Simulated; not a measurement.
Run report: TiO₂, single-point calculation

- system: TiO₂ (I4₁/amd, 6 atoms in the cell)
- method: DFT, PBEsol, plane waves, PAW, spin-orbit coupling

The structure was built on a prototype by a generator. The geometry comes from this level: r2SCAN.

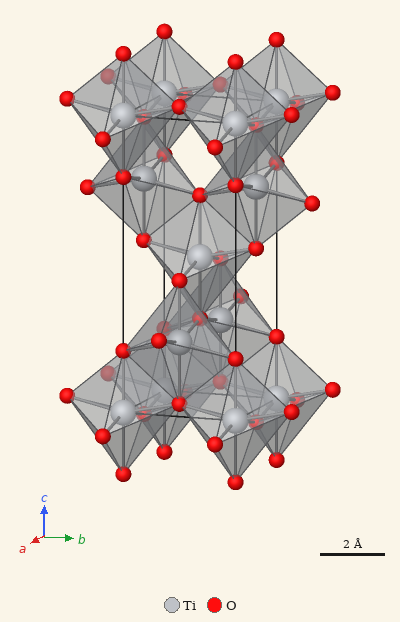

*The input geometry (polyhedral view of the cell 2 times as large as that of the calculation, set on its symmetry axes, seen slightly off an axis; polyhedra are completed across the faces of the cell). An atom can appear more than once, as a periodic image.*

Input file:
```yaml
crystal:
  lattice:
    - [-1.888898814, 1.888898814, 4.7917154373]
    - [1.888898814, -1.888898814, 4.7917154373]
    - [1.888898814, 1.888898814, -4.7917154373]
  atoms:
    - { symbol: Ti, position: [0.75, 0.25, 0.5] }
    - { symbol: Ti, position: [0.0, 0.0, 0.0] }
    - { symbol: O, position: [0.5427139635, 0.0427139635, 0.5] }
    - { symbol: O, position: [0.7927139635, 0.7927139635, 0.0] }
    - { symbol: O, position: [0.2072860365, 0.2072860365, 0.0] }
    - { symbol: O, position: [0.9572860365, 0.4572860365, 0.5] }
kpoints:
  mp_grid: { grid: [6, 6, 6] }
hamiltonian:
  xc: pbesol
scf:
  occupations: { method: fixed }
  n_extra_bands: 5
output:
  forces: true
  stress: true
  eigenvalues: true
magnetization:
  spin_orbit: true
```

Run on 4 threads of Arm Neoverse V2, 112 GiB of memory available, shared host.

Launched with:
```bash
dft run input.yaml --threads 4 --pin off --max-ram 4608MiB --backend cpu --events-out ev --progress --plain --runs-dir out
```

The program's output:
```
Error: inconsistent input (magnetization.spin_orbit, magnetization.noncollinear): true requires noncollinear: true — spin–orbit coupling acts on 2-spinor wavefunctions; set both flags
```

What the run reported:

| quantity | value |
| --- | --- |
| outcome | refused by the program |
| space group (tolerance 0.01 Å) | I4₁/amd (141) |

What went wrong:

Some settings of this run were drawn to be unusual or wrong. The program refused the input: “inconsistent input (magnetization.spin_orbit, magnetization.noncollinear): true requires noncollinear: true — spin–orbit coupling acts on 2-spinor wavefunctions; set both flags”

Time and hardware: the run behind this (6 atoms in its input) lasted 0.02 s of wall time on 4 threads of Arm Neoverse V2. The machine was shared with other jobs. The program was a development build.
